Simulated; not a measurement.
## What other settings do to the phonons of KAg (built on the sites of a database entry of CsAu)

Wanted: the effect of changed and faulty phonon settings on KAg (built on the sites of a database entry of CsAu).

Program: an electronic-structure code. Level of theory: DFT PBEsol, scalar-relativistic, plane waves, PAW. Results are calculated unless marked as measured.

The structure was built from a prototype and need not be the compound's stable phase.

## 1. Set-up

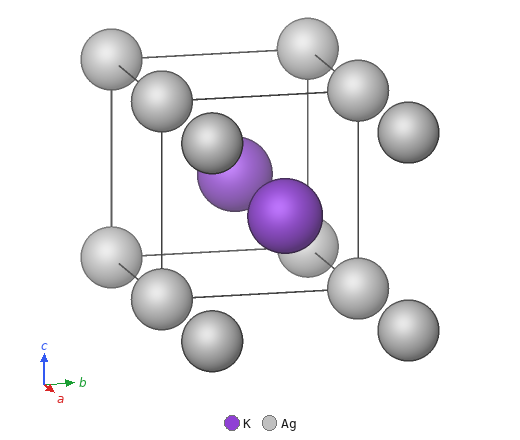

The cell as given, slightly off an axis (potassium purple, silver light grey). 2×1×1 cells are drawn. Some periodic images of atoms are drawn too.

## 2. Zone-centre response

The cell comes from relaxations at this level that are not shown. The zone centre comes first: it holds the modes that light can see, as far as symmetry allows. No field response is asked, since the mesh shows no gap.

input.yaml

```yaml
crystal:
  lattice:
    - [3.9831655217, 0.0, 0.0]
    - [0.0, 3.9831655217, 0.0]
    - [0.0, 0.0, 3.9831655217]
  atoms:
    - { symbol: K, position: [0.5, 0.5, 0.5] }
    - { symbol: Ag, position: [0.0, 0.0, 0.0] }
kpoints:
  mp_grid: { grid: [10, 10, 10] }
hamiltonian:
  xc: pbesol
scf:
  occupations: { method: methfessel_paxton, width: 0.15 }
output:
  eigenvalues: true
phonons:
  method: dfpt
```

Launch:

```
> dft run input.yaml --threads 4 --pin off --max-ram 7168MiB --backend cpu --events-out ev --progress --plain --runs-dir out
```

Numbers of over 12 decimals in the logs are rounded to 6 here.

The program printed:

```text
Engine: dft, aarch64-unknown-linux-gnu
Pseudopotentials: kind: paw
Pseudopotential: K, paw, valence charge 9, recommended cutoff 420 eV (normal), K.paw
Pseudopotential: Ag, paw, valence charge 19, recommended cutoff 420 eV (normal), Ag.paw
Functional definition: PBEsol
  exchange = pbesol_x
  correlation = pbesol_c
Crystal: 2 atoms, lattice volume = 63.195 Å³
Basis set: ecut = 420 eV, 1237 PW (Γ), exchange–correlation on 54×54×54 points (8 copies of the dense FFT grid, shifted against one another)
Bands: 18, of which v1, the nominal top of the filled ones, is band 14 counted from 1 (13 counted from 0)
Symmetry: 48 space group operations
k-points: 126 of 1000 (irreducible under 8 space group operations, time reversal used)
Non-local potential: K, projectors of the file, l = 0: 3, l = 1: 2, l = 2: 2
Non-local potential: Ag, projectors of the file, l = 0: 3, l = 1: 2, l = 2: 2, l = 3: 1
PAW form: soft (Blöchl's): semilocal exchange-correlation on the pseudo side does not see the compensation charge
PAW frozen core: K, regenerated for the run's functional, and the local potential with it (the file was generated under x = pbe(κ = 0.804, μ = 0.219515), c = pbe(β = 0.066725))
PAW frozen core: Ag, regenerated for the run's functional, and the local potential with it (the file was generated under x = pbe(κ = 0.804, μ = 0.219515), c = pbe(β = 0.066725))
PAW one-centre angular grid: K, 110 points (default); XC on 64 Gauss nodes
PAW one-centre angular grid: Ag, 590 points (default); XC on 64 Gauss nodes
Initial density: superposition of atomic densities (neutral atoms: chi_scale 0, normalization atom), corrected by the library's trained network
Initial wavefunctions: pseudopotential atomic-orbital guess
Functional: x = pbesol(κ = 0.804, μ = 0.123457), c = pbesol(β = 0.046)
SCF iter   1: F=—  HF=-9037.831032 eV  |F-HF|=—  |Δ(HF+E_count)|=         —  Δρ=3.09e-3  dr2=4.86e-3  ethr=1.77e-3  ⟨swp⟩=5.1  Hψ=10594  notcnv=0
preconditioner: auto → Resta (q_TF=auto, 2.382 Å⁻¹)  ε∞=4.5  [insulator: Δε(μ)=0.173 eV  Ē_g=10.629 eV  σ=0.150 eV  W_gap=0.54  n_scr=18 (ndim 8)  ℏωp=19.8 eV  f_vac=0.007  D(μ)=0.18/eV (n_scr^D=0)  ε∞_Penn≈4.5]
SCF iter   2: F=—  HF=-9037.830119 eV  |F-HF|=—  |Δ(HF+E_count)|=   9.13e-4  S|Δr|=    0.00e0  Δρ=1.04e-3  dr2=3.76e-4  ethr=1.73e-5  ⟨swp⟩=2.6  Hψ=4904  notcnv=0
preconditioner: auto → Kerker (q_TF=auto, 2.382 Å⁻¹)  [metal: Δε(μ)=0.072 eV  Ē_g=10.668 eV  σ=0.150 eV  W_gap=0.36  n_scr=18 (ndim 8)  ℏωp=19.8 eV  f_vac=0.009  D(μ)=0.18/eV (n_scr^D=0)]
SCF iter   3: F=—  HF=-9037.830077 eV  |F-HF|=—  |Δ(HF+E_count)|=   4.14e-5  S|Δr|=    0.00e0  Δρ=4.95e-4  dr2=1.11e-4  ethr=1.34e-6  ⟨swp⟩=2.0  Hψ=2709  notcnv=0
SCF iter   4: F=—  HF=-9037.830061 eV  |F-HF|=—  |Δ(HF+E_count)|=   1.62e-5  S|Δr|=    0.00e0  Δρ=9.40e-5  dr2=1.21e-5  ethr=3.96e-7  ⟨swp⟩=2.0  Hψ=3495  notcnv=0
SCF iter   5: F=—  HF=-9037.830054 eV  |F-HF|=—  |Δ(HF+E_count)|=   7.22e-6  S|Δr|=    0.00e0  Δρ=3.23e-5  dr2=8.40e-7  ethr=4.32e-8  ⟨swp⟩=2.3  Hψ=3043  notcnv=0
SCF iter   6: F=—  HF=-9037.830050 eV  |F-HF|=—  |Δ(HF+E_count)|=   4.02e-6  S|Δr|=    0.00e0  Δρ=7.48e-6  dr2=3.44e-8  ethr=3.00e-9  ⟨swp⟩=2.8  Hψ=3783  notcnv=0
SCF iter   7: F=—  HF=-9037.830050 eV  |F-HF|=—  |Δ(HF+E_count)|=   2.42e-8  S|Δr|=    0.00e0  Δρ=1.35e-6  dr2=9.25e-10  ethr=1.23e-10  ⟨swp⟩=2.0  Hψ=3380  notcnv=0
SCF iter   8: F=—  HF=-9037.830050 eV  |F-HF|=—  |Δ(HF+E_count)|=  9.79e-10  S|Δr|=    0.00e0  Δρ=3.50e-7  dr2=7.76e-11  ethr=3.30e-12  ⟨swp⟩=2.3  Hψ=3219  notcnv=0
SCF iter   9: F=-9037.830050 eV  HF=-9037.830050 eV  |F-HF|=3.64e-12  |Δ(HF+E_count)|=  3.27e-11  S|Δr|=    0.00e0  Δρ=6.23e-8  dr2=1.74e-12  ethr=1.00e-12  ⟨swp⟩=5.2  Hψ=9130  notcnv=0
SCF 1 converged in 9 iterations: F = -9037.830050 eV  dr2 = 1.74e-12
  greatest PAW one-centre occupation: 1.001 electrons in one spin orbital (limit 2), on the Ag atom at site 1 (counted from 0), in its partial waves of l = 0
DFPT response loops at Γ: preconditioner auto → Kerker (q_TF=auto, 2.382 Å⁻¹) (partly filled bands, converged f_vac=0.009); β = 1.00, the filter's whole step (`scf.mixing.beta` (0.50) is not read by the response loops under this deck's `scf.mixing.preconditioner`; to damp them name `kerker` or `kerker_dos`, under which they read `scf.mixing.beta`, and type it under 1.00, their step now; both keys bind the ground state too); Broyden in place of MSR1
SCF converged after 9 iterations
Stability not checked: this state was not tested for a lower state beside it, because cold or Methfessel-Paxton smearing, or corrected tetrahedra, fill the levels in a way that the test cannot read (fill_not_monotonic; see scf.lower_state_search)
Free energy (F): -9037.830050 eV
Harris-Foulkes:  -9037.830050 eV  (|F-HF|=3.64e-12)
Internal energy: -9037.830816 eV  (E = F + TS)
E sigma→0 (E₀):  -9037.830241 eV
Entropy (-TS):   0.000766 eV (0.383 meV/atom)
Fermi energy:    6.687550 eV
--- Per-component energies (eV) ---
  E_band       = -512.449668
  E_kinetic    = 782.836888
  E_local      = -3931.043893  (includes V_loc(G=0)·N_el)
  E_nonlocal   = 96.740088
  E_hartree    = 1689.604666
  E_xc         = -315.821922
  E_vxc        = -396.183764  (∫ρ·V_xc dr)
  E_paw        = -4597.992960  (= ΣΔE_a)
  E_vpaw       = -444.008579  (= ΣTr[D̂ρ^β])
  E_aug_tail   = 0.000289  (compensation charges beyond the density's cutoff)
  E_ewald      = -2762.584596
  E_core_change = 0.430624  (= ΣΔE_core)
  E_smearing   = 0.000766  (= −TS)
  E_closure    = -0.000000  (closes the sum)
  Σ components = -9037.830050   (vs F -9037.830050, Δ=0.00e0)
--- Band table (eV; the first three rows and the last of 126) ---
  k-point 0: bands = [... 10 lower, 2.8181, 2.9749, 2.9749, 2.9749, 10.9484, 10.9484, 12.6277, 12.6277]
  k-point 1: bands = [... 10 lower, 2.9349, 2.9669, 2.9669, 2.9772, 10.5185, 10.9689, 12.4723, 12.4723]
  k-point 2: bands = [... 10 lower, 2.9461, 2.9461, 2.9830, 3.2880, 9.4494, 11.0258, 12.1458, 12.1458]
  k-point 125: bands = [... 10 lower, 2.7603, 3.1638, 3.1638, 8.1501, 8.1501, 8.1501, 8.4285, 13.1938]
--- Phonons (Γ-DFPT): 2 representative perturbations + reference, on 126 of 1000 k-points (Σ response iterations 7) ---
  k mesh reduced under 8 symmetry operations, with k and −k counted as one. Each operation leaves every solved perturbation unchanged. A smaller set is not used because it would not reduce the number of displacements times k-points to solve
  ASR residual: 3.348e-5 → 0.000e0 eV/Å²; symmetrization residual: 2.143e-6 eV/Å²
  ASR residual per site (eV/Å²): 7.47e-7 3.35e-5
  Γ frequencies (cm⁻¹): 0.00 0.00 0.00 105.31 105.31 105.31
  non-analytic LO–TO correction: not included (Born effective charges unavailable; polar crystals: no LO–TO splitting at Γ)
```

Elapsed: 10 s, on 4 threads of Arm Neoverse V2, shared host; peak memory 0.64 GiB.

Reading the cycles: dr2 is the Hartree energy of the density residual (eV), the measure of convergence; HF is the Harris–Foulkes estimate of the energy, which meets the free energy F at convergence.

This step gave:

- volume per atom: 31.60 Å³
- gap on the k-mesh: 0 eV
- sum-rule residual before enforcement: 3.35e-5 eV/Å²
- point group: m-3m
- highest optical mode at the zone centre (no LO-TO term): 105.3 cm⁻¹
- lowest optical zone-centre mode: 105.3 cm⁻¹

Patterns of degenerate modes are one choice out of their space. The modes at Γ (shares of kinetic energy by element, %):

| mode | frequency (cm⁻¹) | symmetry | K % | Ag % |
| --- | --- | --- | --- | --- |
| 1 | 0.0 | acoustic | 27 | 73 |
| 2 | 0.0 | acoustic | 27 | 73 |
| 3 | 0.0 | acoustic | 27 | 73 |
| 4 | 105.3 | T1u | 73 | 27 |
| 5 | 105.3 | T1u | 73 | 27 |
| 6 | 105.3 | T1u | 73 | 27 |

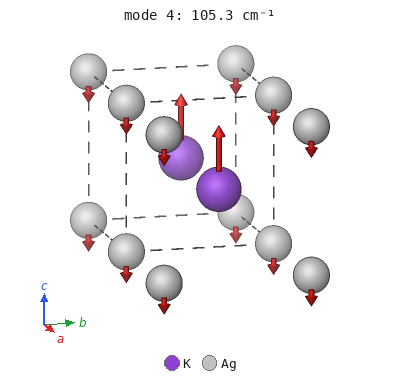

Displacement patterns of mode 4 at Γ; arrows are exaggerated. 2×1×1 cells are drawn. Some periodic images of atoms are drawn too.

Before it was imposed, the acoustic sum rule was missed by 3.3e-5 eV/Å². Small misses are needed for a sound result but don't prove that mesh and cutoff are converged. The lowest optical mode is real, 105 cm⁻¹.

## 3. The dispersion

Stability and thermal properties need the whole zone. Linear response on a 2×2×2 q mesh gives force constants as far as a supercell of that size would.

input.yaml, as its differences from that of step 2:

```diff
@@ -18 +18,8 @@
   method: dfpt
+  qmesh: [2, 2, 2]
+  temperatures: { t_max: 1000, t_step: 50 }
+  qpath:
+    path:
+      - [[0.0, 0.0, 0.0], [0.0, 0.5, 0.0], [0.5, 0.5, 0.0], [0.0, 0.0, 0.0], [0.5, 0.5, 0.5], [0.0, 0.5, 0.0]]
+      - [[0.5, 0.5, 0.5], [0.5, 0.5, 0.0]]
+    npoints: 10
```

The program printed:

```text
[...]
Crystal: 2 atoms, lattice volume = 63.195 Å³
Basis set: ecut = 420 eV, 1237 PW (Γ), exchange–correlation on 54×54×54 points (8 copies of the dense FFT grid, shifted against one another)
Bands: 18, of which v1, the nominal top of the filled ones, is band 14 counted from 1 (13 counted from 0)
Symmetry: 48 space group operations
k-points: 56 of 1000
[...]
SCF iter   1: F=—  HF=-9037.831030 eV  |F-HF|=—  |Δ(HF+E_count)|=         —  Δρ=3.09e-3  dr2=4.86e-3  ethr=1.77e-3  ⟨swp⟩=5.1  Hψ=4685  notcnv=0
[...]
SCF iter   9: F=-9037.830050 eV  HF=-9037.830050 eV  |F-HF|=0.00e0  |Δ(HF+E_count)|=  3.64e-11  S|Δr|=    0.00e0  Δρ=6.20e-8  dr2=1.74e-12  ethr=1.00e-12  ⟨swp⟩=5.2  Hψ=4053  notcnv=0
SCF 1 converged in 9 iterations: F = -9037.830050 eV  dr2 = 1.74e-12
[...]
iter 1 solved again at ethr=3.53e-8 eV; its pass at ethr=3.10e-3 eV (dr2=9.90e-6 eV) is discarded
SCF iter   1: F=—  HF=-9037.830058 eV  |F-HF|=—  |Δ(HF+E_count)|=         —  Δρ=2.43e-7  dr2=1.71e-11  ethr=3.53e-8  ⟨swp⟩=3.2  Hψ=7592  notcnv=0
eigensolver tolerance schedule: the retry pair's looser diagonalisation over-reported the residual by 576976.58 of it (diagonalisation noise at an unbounded share of the residual, at the tolerance the schedule requests for it); recorded, not acted on — ethr = c·dr2/N_el stays at c = 1.0e-1
[...]
SCF iter   2: F=—  HF=-9037.830050 eV  |F-HF|=—  |Δ(HF+E_count)|=   8.33e-6  S|Δr|=    0.00e0  Δρ=1.44e-7  dr2=6.10e-12  ethr=1.00e-12  ⟨swp⟩=3.4  Hψ=4913  notcnv=0
SCF iter   3: F=-9037.830050 eV  HF=-9037.830050 eV  |F-HF|=1.82e-12  |Δ(HF+E_count)|=  3.64e-12  S|Δr|=    0.00e0  Δρ=8.57e-8  dr2=1.77e-12  ethr=1.00e-12  ⟨swp⟩=1.0  Hψ=2240  notcnv=0
SCF 2 converged in 3 iterations: F = -9037.830050 eV  dr2 = 1.77e-12
phonons: the bands overlap, so this run is a metal and interpolates without the dipole-dipole term. If the crystal is really an insulator or semiconductor, its LO-TO splitting is missing
NSCF: frozen V_eff on 56 k-points
[...]
DFPT response loops at q = (0, 0, 0) (fractional): preconditioner auto → Kerker (q_TF=auto, 2.382 Å⁻¹) (partly filled bands, converged f_vac=0.009); β = 1.00, the filter's whole step (`scf.mixing.beta` (0.50) is not read by the response loops under this deck's `scf.mixing.preconditioner`; to damp them name `kerker` or `kerker_dos`, under which they read `scf.mixing.beta`, and type it under 1.00, their step now; both keys bind the ground state too); Broyden in place of MSR1
[...]
SCF converged after 9 iterations
[...]
Free energy (F): -9037.830050 eV
[...]
Internal energy: -9037.830816 eV  (E = F + TS)
E sigma→0 (E₀):  -9037.830241 eV
Entropy (-TS):   0.000766 eV (0.383 meV/atom)
Fermi energy:    6.687550 eV
[...]
--- Band table (eV; the first three rows and the last of 56) ---
  k-point 0: bands = [... 10 lower, 2.8181, 2.9749, 2.9749, 2.9749, 10.9484, 10.9484, 12.6277, 12.6277]
  k-point 1: bands = [... 10 lower, 2.9349, 2.9669, 2.9669, 2.9772, 10.5185, 10.9689, 12.4723, 12.4723]
  k-point 2: bands = [... 10 lower, 2.9461, 2.9461, 2.9830, 3.2880, 9.4494, 11.0258, 12.1458, 12.1458]
  k-point 55: bands = [... 10 lower, 2.7603, 3.1638, 3.1638, 8.1501, 8.1501, 8.1501, 8.4285, 13.1938]
--- Phonons (Γ-DFPT): 2 representative perturbations + reference (Σ response iterations 6) ---
  ASR residual: 3.909e-5 → 0.000e0 eV/Å²; symmetrization residual: 2.508e-6 eV/Å²
  ASR residual per site (eV/Å²): 7.88e-7 3.91e-5
  Γ frequencies (cm⁻¹): 0.00 0.00 0.00 105.31 105.31 105.31
--- Phonons (arbitrary-q DFPT): 4 irreducible q on the 2×2×2 mesh ---
  q = [0.0000, 0.0000, 0.0000] (star 1, of the zone-centre solve; hermiticity 4.29e-6, symmetrization 1.86e-11): -0.00 0.00 0.00 105.31 105.31 105.31
  q = [0.0000, 0.0000, -0.5000] (star 3, 4 solved perturbations in 684 linear systems a pass and spin channel, the states on 216 of 1000 k-point pairs; hermiticity 4.15e-13, symmetrization 3.87e-13): 32.99 55.94 55.94 87.28 87.28 131.79
[...]
q = [-0.5000, -0.5000, -0.5000] (star 1, 2 solved perturbations on 126 of 1000 k-point pairs; hermiticity 1.68e-12, symmetrization 3.57e-11): 32.59 32.59 32.59 120.51 120.51 120.51
  sum rule: each row above includes the acoustic sum rule's correction from the zone centre's row sums; it moved no ω² by more than (0.31 cm⁻¹)²
  mesh force constants: q→R imaginary residual 2.20e-17; ASR residual 3.909e-5 → 0.000e0 eV/Å²; symmetrization residual 1.221e-15 eV/Å²
  interpolated dispersion: 62 rows × 6 modes
  density of states and harmonic sums: on the 16×16×16 q-mesh, interpolated from the force constants of a 2×2×2 supercell (no non-analytic term)
  largest difference from the sums on the solved wave vectors: F 2.61e-1 eV, S 3.26e-4 and C_V 6.55e-5 eV/K
  zero-point energy: 0.026081 eV/cell   skipped modes (ω ≤ 0): 66, of them read as no rigid motion or as one in doubt: 63 (3.677e-1 modes/cell left out, lowest -25.71 cm⁻¹)   left out of the sums: 6.14e-2 of the cell's modes: C_V's classical limit lies that fraction below 3 k_B per atom; for a crystal, a wire or a layer, F and S can be off by more, and a phonons.interpolated_qmesh denser along its periods is the remedy for the sampling
```

Wall time 51 s (4 threads); peak memory 0.83 GiB.

This step gave:

```
sum-rule residual before enforcement                    : 3.91e-5 eV/Å²
lowest frequency on the path                            : -25.71 cm⁻¹
highest frequency on the path or at a solved wavevector : 131.8 cm⁻¹
lowest mode on the q mesh (acoustic modes at Γ apart)   : -25.71 cm⁻¹
```

Frequencies (cm⁻¹) solved at each irreducible wavevector; negative means imaginary. Frequencies by wavevector, by row:

| q in reciprocal lattice units | star | mode 1 | mode 2 | mode 3 | mode 4 | mode 5 | mode 6 |
| --- | --- | --- | --- | --- | --- | --- | --- |
| 0 0 0 | 1 | 0 | 0 | 0 | 105.3 | 105.3 | 105.3 |
| 0 0 -0.5 | 3 | 33 | 55.9 | 55.9 | 87.3 | 87.3 | 131.8 |
| 0 -0.5 -0.5 | 3 | -25.7 | -25.7 | 58.4 | 84 | 125 | 125 |
| -0.5 -0.5 -0.5 | 1 | 32.6 | 32.6 | 32.6 | 120.5 | 120.5 | 120.5 |

Symmetry leaves 4 wavevectors to solve. The lowest mode among them, the acoustic zeros apart, lies at q = (0, -0.5, -0.5) and is imaginary, 25.7i cm⁻¹, so the energy falls along it.

## 4. Test: three SCF iterations

The change under test: three SCF iterations. The ground state may not be reached. Against the base run the input also has no q mesh.

input.yaml, the sections that differ from step 3:

```yaml
scf:
  occupations: { method: methfessel_paxton, width: 0.15 }
  max_iter: 3
phonons:
  method: dfpt
# crystal, kpoints, hamiltonian, output: as in step 3
```

The program printed:

```text
Engine: dft, aarch64-unknown-linux-gnu
Pseudopotentials: kind: paw
Pseudopotential: K, paw, valence charge 9, recommended cutoff 420 eV (normal), K.paw
Pseudopotential: Ag, paw, valence charge 19, recommended cutoff 420 eV (normal), Ag.paw
Functional definition: PBEsol
  exchange = pbesol_x
  correlation = pbesol_c
Crystal: 2 atoms, lattice volume = 63.195 Å³
Basis set: ecut = 420 eV, 1237 PW (Γ), exchange–correlation on 54×54×54 points (8 copies of the dense FFT grid, shifted against one another)
Bands: 18, of which v1, the nominal top of the filled ones, is band 14 counted from 1 (13 counted from 0)
Symmetry: 48 space group operations
k-points: 126 of 1000 (irreducible under 8 space group operations, time reversal used)
Non-local potential: K, projectors of the file, l = 0: 3, l = 1: 2, l = 2: 2
Non-local potential: Ag, projectors of the file, l = 0: 3, l = 1: 2, l = 2: 2, l = 3: 1
PAW form: soft (Blöchl's): semilocal exchange-correlation on the pseudo side does not see the compensation charge
PAW frozen core: K, regenerated for the run's functional, and the local potential with it (the file was generated under x = pbe(κ = 0.804, μ = 0.219515), c = pbe(β = 0.066725))
PAW frozen core: Ag, regenerated for the run's functional, and the local potential with it (the file was generated under x = pbe(κ = 0.804, μ = 0.219515), c = pbe(β = 0.066725))
PAW one-centre angular grid: K, 110 points (default); XC on 64 Gauss nodes
PAW one-centre angular grid: Ag, 590 points (default); XC on 64 Gauss nodes
Initial density: superposition of atomic densities (neutral atoms: chi_scale 0, normalization atom), corrected by the library's trained network
Initial wavefunctions: pseudopotential atomic-orbital guess
Functional: x = pbesol(κ = 0.804, μ = 0.123457), c = pbesol(β = 0.046)
SCF iter   1: F=—  HF=-9037.831481 eV  |F-HF|=—  |Δ(HF+E_count)|=         —  Δρ=3.20e-3  dr2=5.25e-3  ethr=1.77e-3  ⟨swp⟩=4.2  Hψ=22947  notcnv=0
preconditioner: auto → Resta (q_TF=auto, 2.382 Å⁻¹)  ε∞=4.5  [insulator: Δε(μ)=0.173 eV  Ē_g=10.629 eV  σ=0.150 eV  W_gap=0.54  n_scr=18 (ndim 8)  ℏωp=19.8 eV  f_vac=0.007  D(μ)=0.18/eV (n_scr^D=0)  ε∞_Penn≈4.5]
SCF iter   2: F=—  HF=-9037.830127 eV  |F-HF|=—  |Δ(HF+E_count)|=   1.35e-3  S|Δr|=    0.00e0  Δρ=1.06e-3  dr2=4.07e-4  ethr=1.88e-5  ⟨swp⟩=3.0  Hψ=10859  notcnv=0
preconditioner: auto → Kerker (q_TF=auto, 2.382 Å⁻¹)  [metal: Δε(μ)=0.072 eV  Ē_g=10.669 eV  σ=0.150 eV  W_gap=0.36  n_scr=18 (ndim 8)  ℏωp=19.8 eV  f_vac=0.009  D(μ)=0.18/eV (n_scr^D=0)]
SCF iter   3: F=—  HF=-9037.830073 eV  |F-HF|=—  |Δ(HF+E_count)|=   5.34e-5  S|Δr|=    0.00e0  Δρ=5.33e-4  dr2=1.29e-4  ethr=1.45e-6  ⟨swp⟩=2.7  Hψ=9763  notcnv=0
Error: did not converge after 3 iterations: dr2 = 1.29e-4 (threshold 1.00e-11), under the density mixer `msr1`, which `scf.mixing.algorithm: auto` chose by the deck's other keys (type `scf.mixing.algorithm: msr1` to keep it); raise `scf.max_iter`, which need not help a stalled SCF, or adjust the mixing (`scf.mixing`) or, under a smearing, its width (`scf.occupations.width`, in either direction: another width is another result); this SCF holds its density and magnetisation to the symmetry operations that it keeps, and cannot end on a state that breaks one of them: if the state sought breaks one, re-run with `crystal.symmetry.detect: [rest of the remark cut]
```

The job ended after 1.7 s (4 threads; peak memory 0.38 GiB).

No converged result was reached; the numbers in the log don't describe the system.

The fault put into the input: too few SCF iterations.

(Continued in part 2 of 2.)

[Logs are printed without paths, hosts, clocks, repeated set-up lines and the standing remarks that a program may print on its own settings, such as how far it seeks lower states.]

[Hosts, paths, dates, database ids (printed as entryN), source tags and the programs' standing remarks are cut or masked in the printed files.]
